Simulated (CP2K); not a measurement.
# Hydrogen cyanide dimer: bond lengths

Hydrogen cyanide dimer (C₂H₂N₂), its geometry optimised with PBE in CP2K. Hydrogen atoms carry no label.

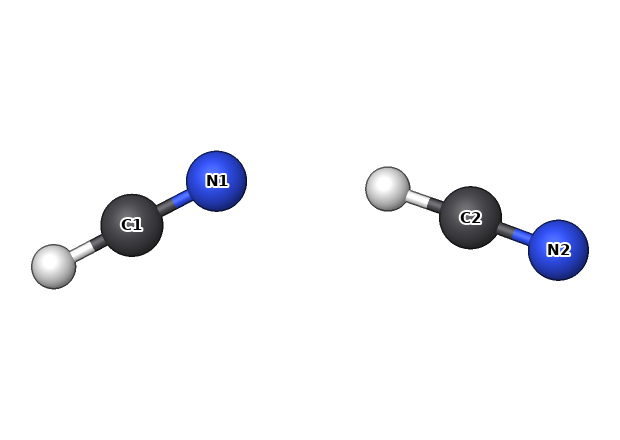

All atoms other than hydrogen lie in one plane, to within 0.01 Å.

| bond | length (Å) |
| --- | --- |
| C1–N1 | 1.159 |
| C2–N2 | 1.160 |

Cost of the run (CP2K, relaxation, PBE, C2H2N2, 6 atoms, basis TZV2P-MOLOPT): 8.6 min of wall time on 2 threads of Arm Neoverse V1, shared host.
